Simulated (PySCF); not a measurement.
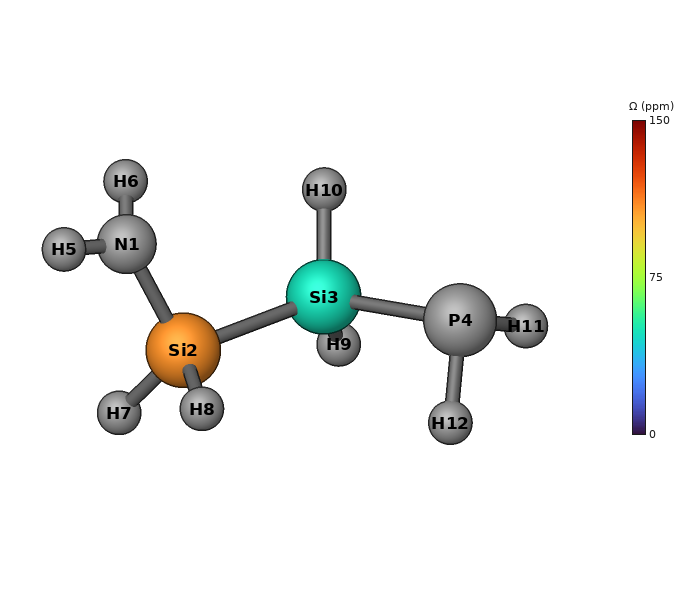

The Si atoms are coloured by the span of their shielding tensor. Geometry: an image of a reaction path computed with GFN2-xTB, not a minimum. Method: GIAO PBE0/pcSseg-1 NMR shielding, non-relativistic, gas phase (PySCF 2.14.0). Principal shieldings σ11 ≤ σ22 ≤ σ33, span Ω = σ33 − σ11, skew κ = 3(σiso − σ22)/Ω.

Question: Which Si atom has the most anisotropic shielding?

Answer: Si2, with a span of 109 ppm.

Give the shielding tensors of the Si atoms.

```csv
atom,σ11,σ22,σ33,σiso,Ω,κ
Si2,361.3,368.8,470.2,400.1,108.9,0.86
Si3,418.6,443.7,467.6,443.3,49.0,−0.02
```

Shieldings and span in ppm.

Run time: the PBE0/pcSseg-1 NMR shielding run behind this (12 atoms in its input) took 8.1 s of wall time on one thread of Arm Neoverse V1, with a peak memory of 0.71 GiB. The host was shared with other jobs.
